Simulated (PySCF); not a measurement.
C₃H₇BN₂O₂Si (SMILES OB(O)c1cncn1[SiH3])

```yaml
atoms:
  - { symbol: O, position_ang: [2.8887, 0.1687, 0.5394] }
  - { symbol: B, position_ang: [1.6312, -0.2838, 0.2792] }
  - { symbol: O, position_ang: [1.4264, -1.6296, 0.1781] }
  - { symbol: C, position_ang: [0.3943, 0.6253, 0.0894] }
  - { symbol: C, position_ang: [0.2384, 2.0003, 0.1158] }
  - { symbol: N, position_ang: [-1.0537, 2.3642, -0.1020] }
  - { symbol: C, position_ang: [-1.6961, 1.2323, -0.2597] }
  - { symbol: N, position_ang: [-0.8874, 0.1361, -0.1585] }
  - { symbol: Si, position_ang: [-1.4426, -1.5598, -0.3133] }
  - { symbol: H, position_ang: [2.9496, 1.1262, 0.5953] }
  - { symbol: H, position_ang: [2.2319, -2.1421, 0.3062] }
  - { symbol: H, position_ang: [1.0116, 2.7531, 0.2822] }
  - { symbol: H, position_ang: [-2.7660, 1.1407, -0.4532] }
  - { symbol: H, position_ang: [-1.2305, -2.3086, 0.9510] }
  - { symbol: H, position_ang: [-0.8098, -2.2276, -1.4783] }
  - { symbol: H, position_ang: [-2.9048, -1.3981, -0.5607] }
```

Geometry: PBE0-D3(BJ)/def2-SVP.

These are results of CAM-B3LYP/def2-SVPD, SCF density, gas phase (PySCF 2.14.0), not measurements.

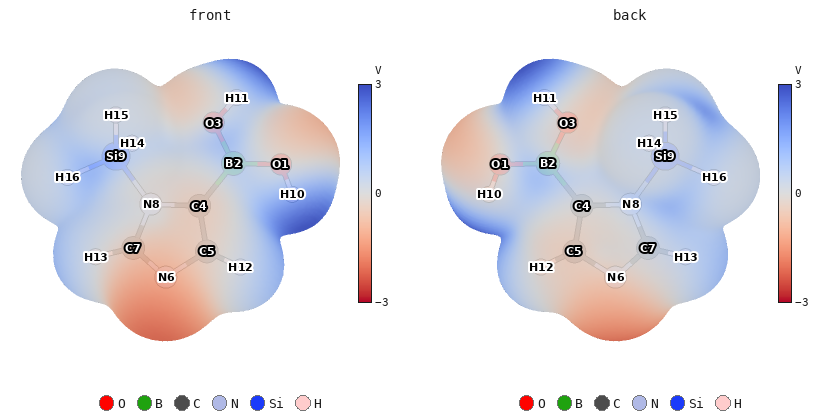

Figure 1. The electrostatic potential painted on the density surface at 0.002 e/bohr³, seen from the front and from behind; red is negative and blue positive.

Describe the electrostatic potential map.

The most negative region (about −2.0 V) lies over N6, the most positive (about +2.8 V) over H10 and H11. N6 is a likely acceptor of a hydrogen bond.

How polar is the molecule by this calculation?

Its dipole moment is 2.57 D.

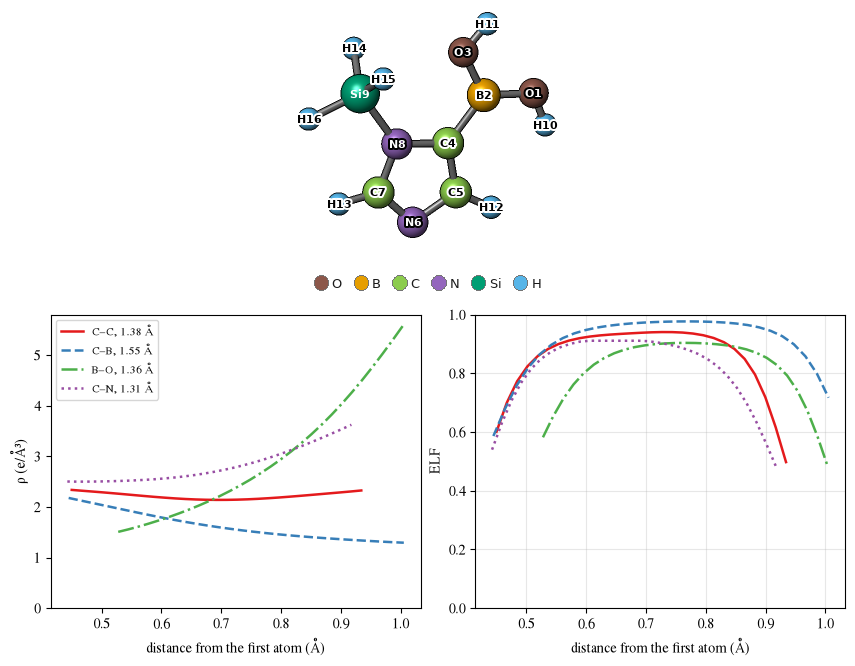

Figure 2. Total electron density and ELF along straight lines between neighbouring atoms. The curves leave out the atomic cores. The structure is drawn too.

What kind of bonding do the profiles show?

C–C (1.38 Å): ρ is about 2.1 e/Å³ halfway; the ELF peaks at about 0.95 between the atoms; a covalent bond.
C–B (1.55 Å): ρ is about 1.5 e/Å³ halfway; the ELF peaks at about 1 between the atoms; a covalent bond.
B–O (1.36 Å): ρ is about 2.1 e/Å³ halfway; the ELF peaks at about 0.90 between the atoms; a polar covalent bond.
C–N (1.31 Å): the density is about 2.6 e/Å³ at the midpoint; the ELF peaks at about 0.90 between the atoms (a covalent bond).

The TDDFT CAM-B3LYP/def2-SVPD run behind this (16 atoms in its input) took 3.6 min of wall time on one thread of Arm Neoverse V1, with a peak memory of 1.4 GiB. The host was shared with other jobs, which can slow a run.
